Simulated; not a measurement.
**Run report: Er3RuC, single-point calculation**

System: Er3RuC (P6₃/mmc, 10 atoms in the cell).
Method: DFT, PBE, plane waves, PAW.

The structure was made by a generator, so it may or may not be a known phase.

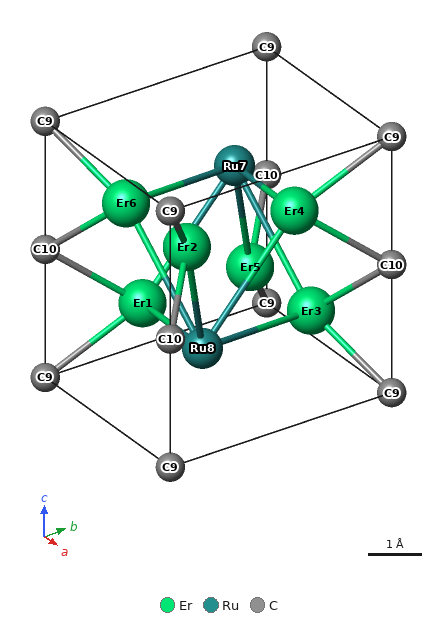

*The structure as given in the input (ball-and-stick view of the cell of the calculation, seen slightly off an axis; atoms are numbered from 1 in the order of the input).*

## Outcome

| quantity | value |
| --- | --- |
| outcome | refused by the program |
| space group (tolerance 0.01 Å) | P6₃/mmc (194) |
| hardware | 1 thread of Intel Xeon (Granite Rapids), 128 GiB of memory available, shared host |

The input was spoiled on purpose: a keyword of another program (`scf.mixing_beta`). The program refused the input: “YAML parse error: error: line 28 column 3: unknown field `mixing_beta`, expected one of max_iter, algorithm, n_extra_bands, self_checks, convergence, lower_state_search, omitted_lower_state_checks, lower_solution_reach, mixing, occupations, eigensolver, initial_density, exx --> <input>:28:3 | 26 | scf: 27 | …”

## Input
```yaml
crystal:
  lattice:
    - [6.7316015151, 0.0, 0.0]
    - [-3.3658007575, 5.8297379202, 0.0]
    - [0.0, 0.0, 5.1083531566]
  atoms:
    - { symbol: Er, position: [0.1712645213, 0.3425290427, 0.25] }
    - { symbol: Er, position: [0.8287354787, 0.1712645213, 0.75] }
    - { symbol: Er, position: [0.6574709573, 0.8287354787, 0.25] }
    - { symbol: Er, position: [0.8287354787, 0.6574709573, 0.75] }
    - { symbol: Er, position: [0.1712645213, 0.8287354787, 0.25] }
    - { symbol: Er, position: [0.3425290427, 0.1712645213, 0.75] }
    - { symbol: Ru, position: [0.3333333333, 0.6666666667, 0.75] }
    - { symbol: Ru, position: [0.6666666667, 0.3333333333, 0.25] }
    - { symbol: C, position: [0.0, 0.0, 0.0] }
    - { symbol: C, position: [0.0, 0.0, 0.5] }
basis:
  ecutwfc: 770
kpoints:
  mp_grid: { grid: [6, 6, 8] }
hamiltonian:
  xc: pbe
  pseudopotentials:
    kind: paw
    paw: { Er: "pseudopotentials/pbe/nc/lanthanide_3plus/Er.nc.paw" }
scf:
  occupations: { method: gaussian, width: 0.1 }
  mixing_beta: 60
  max_iter: 60
output:
  forces: true
  eigenvalues: true
  stress: true
```

Command:
```bash
dft run input.yaml --threads 1 --pin off --max-ram 2560MiB --backend cpu --events-out ev --progress --plain --runs-dir out
```

## Output
```
Error: YAML parse error: error: line 28 column 3: unknown field `mixing_beta`, expected one of max_iter, algorithm, n_extra_bands, self_checks, convergence, lower_state_search, omitted_lower_state_checks, lower_solution_reach, mixing, occupations, eigensolver, initial_density, exx
  --> <input>:28:3
   |
26 | scf:
27 |   occupations: { method: gaussian, width: 0.1 }
28 |   mixing_beta: 60
   |   ^ unknown field `mixing_beta`, expected one of max_iter, algorithm, n_extra_bands, self_checks, convergence, lower_state_search, omitted_lower_state_checks, lower_solution_reach, mixing, occupations, eigensolver, initial_density, exx
29 |   max_iter: 60
30 | output:
   |
```

Time and hardware: the run behind this (10 atoms in its input) lasted 0.02 s of wall time on one thread of Intel Xeon 6975P-C (Granite Rapids). The machine was shared, so the time is rough. The program was a development build.
